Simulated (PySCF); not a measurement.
Input file:

```
{"job": {"kind": "nmr", "xc": "PBE0", "basis": "pcSseg-1"}, "charge": 0, "multiplicity": 1}
C      3.269943     0.243001     0.559120
C      2.147639     0.488645     0.203566
Si     0.425140     0.860405    -0.346361
C     -0.985734     0.308096     0.828000
C     -1.583665    -0.616212    -0.253366
C     -0.438384    -0.600343    -1.279007
F     -0.881619    -0.355546    -2.569772
H      4.251832     0.026124     0.869507
H      0.319795     2.167699    -0.988550
H     -0.643944    -0.251959     1.696623
H     -1.679728     1.065742     1.183656
H     -2.473523    -0.177728    -0.703172
H     -1.836683    -1.612476     0.106267
H      0.108253    -1.545920    -1.333656
```

Launched as:

```sh
OMP_NUM_THREADS=1 python probes_run.py task.json out
```

Geometry: GFN2-xTB.

Computed with PySCF 2.14.0, PBE0/pcSseg-1, SCF density, gas phase, non-relativistic.

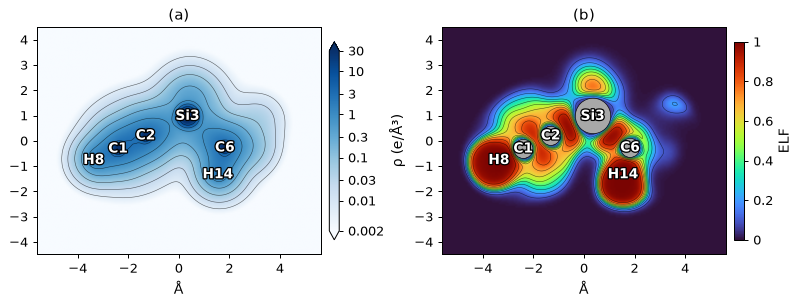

C₅H₇FSi. (a) electron density; (b) ELF on the plane of atoms C2, Si3 and C6. Grey discs cover the atomic cores in the ELF map.

**Interpret the plot.**

- The plane passes through C, Si and H nuclei.
- C–C (1.20 Å): ρ is about 2.8 e/Å³ halfway; the ELF peaks at about 0.85 between the atoms: a short, multiple covalent bond.
- C–Si (1.85 Å): ρ is about 0.93 e/Å³ halfway; the ELF peaks at about 0.95 between the atoms; a covalent bond.
- C–H (1.05 Å): ρ at the midpoint is about 2.1 e/Å³; the ELF climbs to about 1 towards the hydrogen, as it does in any bond to H (an ordinary covalent bond to hydrogen).
- C–Si (1.94 Å): ρ at the midpoint is about 0.89 e/Å³; the ELF peaks at about 0.95 between the atoms; a shared electron pair.

Cost: the PBE0/pcSseg-1 NMR shielding run behind this (14 atoms in its input) needed 27 s of wall time on one thread of Arm Neoverse V1, with a peak memory of 0.73 GiB. The host was shared with other jobs.
